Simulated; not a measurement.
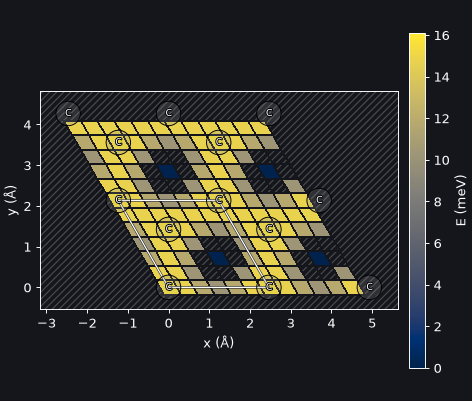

Energy landscape of CO on a two-dimensional sheet of C of the honeycomb type (8 atoms of substrate and one adsorbate in a 2 × 2 cell). 
- CO is moved over the surface cell; relaxed at each place: the height of the adsorbate's atoms; substrate rigid; the origin of the map has the adsorbate above C1.
- Places are given modulo a cell vector. The map is drawn in real space over the plane of the surface.
- The grid has 6 × 6 points; 6 points were computed and 24 follow by symmetry. At 6 points there is no value.
- Places are given in fractions of the 1 × 1 surface cell.
- All energies are given in meV relative to the lowest grid point.
- The calculation used DFT PBE+D3(BJ), scalar-relativistic, plane waves, PAW. Settings: cutoff 420 eV, k-mesh 6×6×1, gaussian smearing 0.1 eV, no spin polarisation.

The picture shows one coloured cell a grid point, labelled circles for the atoms of the top layer, the outline of one cell of the 2 × 2 shown, hatched blanks where no value was computed. 

**Summarise what can be read from the map.**

The lowest grid point is at a sixfold hollow, (4/6, 2/6) of the cell vectors. The highest grid point, the top site over a surface C atom, (0/6, 0/6) of the cell vectors, lies 16.1 meV above the lowest.

The values on the grid:

```csv
"second ↓, first →",0/6,1/6,2/6,3/6,4/6,5/6
5/6,14.7,14.7,14.7,14.7,14.7,14.7
4/6,11.8,14.7,16.1,14.7,11.8,10.2
3/6,10.2,14.7,14.7,10.2,–,–
2/6,11.8,14.7,11.8,–,0.0,–
1/6,14.7,14.7,10.2,–,–,10.2
0/6,16.1,14.7,11.8,10.2,11.8,14.7
```

The whole map (6 points run) took 29 min on 1 thread of AMD EPYC 7571, on a shared host.
